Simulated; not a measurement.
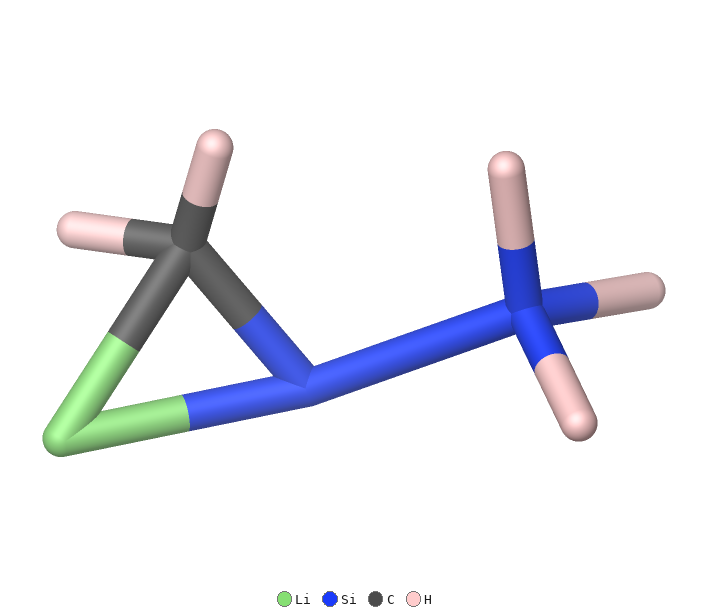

The picture shows a molecular structure as a stick model.

The computed structure is the end point of a PBE0-D4/def2-TZVP optimisation. No frequency run is at hand to confirm it as a minimum.

> What is the molecular formula?

CH₅LiSi₂, 9 atoms: 1 carbon, 5 hydrogen, 1 lithium and 2 silicon.

> Count the bonded pairs by element.

3 Si–H, 2 C–H, 1 Li–Si, 1 C–Si, 1 C–Li, 1 Si–Si. Sticks follow a distance rule.

> Give the symmetry (Schoenflies symbol).

C1.

> How many sets of symmetry-equivalent atoms are there?

9: 1 Li, 1 Si, 1 C, 1 Si, 1 H, 1 H, 1 H, 1 H, 1 H.

The parts below concern this one geometry. Atoms keep their numbers from picture to picture.

Electronic properties

No frequency run is at hand to confirm it as a minimum. Level of theory: RKS PBE0-D4/def2-TZVPP.

> What is the HOMO–LUMO gap?

4.21 eV.

> What is the HOMO energy (Kohn–Sham orbital)?

−5.59 eV.

> Give the dispersion correction at this level.

−17.1 kJ/mol.

Charges

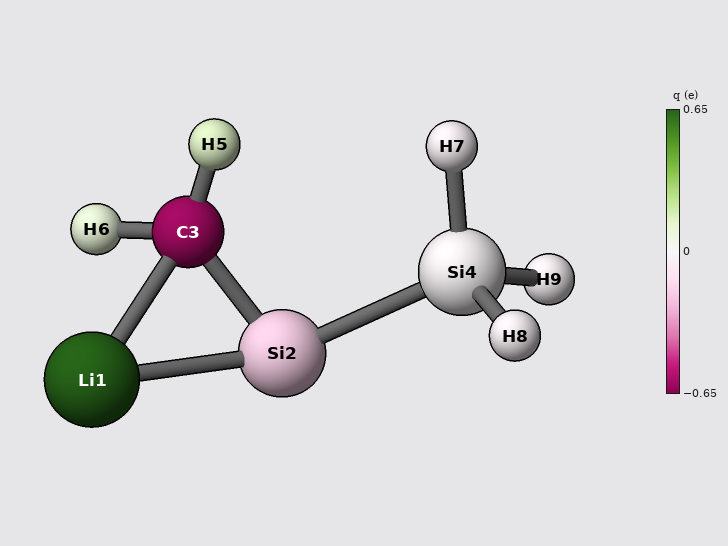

Atoms are coloured by their Mulliken charges. No frequency run is at hand to confirm it as a minimum. Level of theory: RKS PBE0-D4/def2-TZVP.

Give the Mulliken charges atom by atom.

```tsv
atom	value (e)
Li1	0.65
Si2	−0.17
C3	−0.60
Si4	−0.02
H5	0.15
H6	0.10
H7	−0.04
H8	−0.03
H9	−0.03
```

Dipole moment

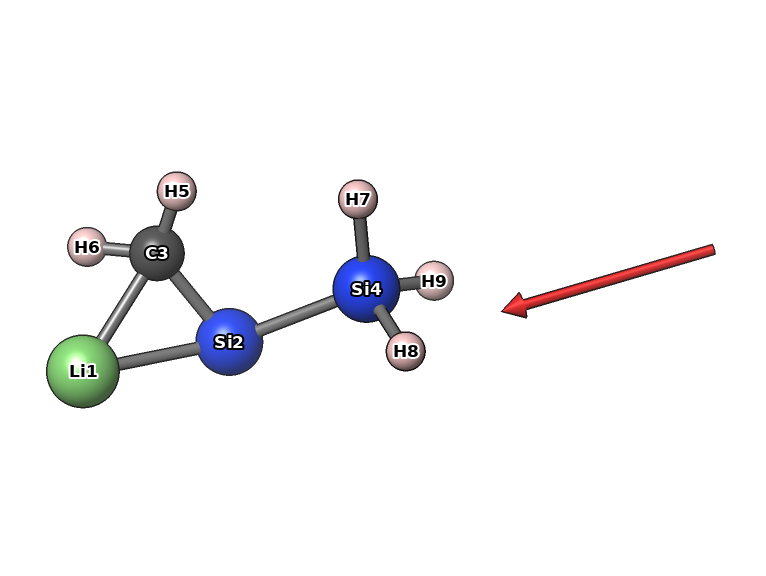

The arrow beside the molecule shows the direction of the dipole moment, from the negative to the positive end (its length means nothing). No frequency run is at hand to confirm it as a minimum. Properties computed with RKS PBE0-D4/def2-TZVP.

> How large is the dipole moment?

6.16 D; it points from the side of H9 to the side of Li1 (the outermost atoms at the two ends).

Mulliken values depend strongly on the basis set and can even reverse the polarity of a bond.

Wall time of the runs with 9 atoms in the input: PBE0-D4/def2-TZVPP, 3.9 s; PBE0-D4/def2-TZVP, 38 s. They ran on 2 threads of Arm Neoverse V1. Launch command: `dft run in.yaml --threads 2 --pin off --events-out ev --progress --plain --max-ram 4352MiB`. This isn't a like-for-like benchmark. The hosts were shared with other jobs. The program was a development build.
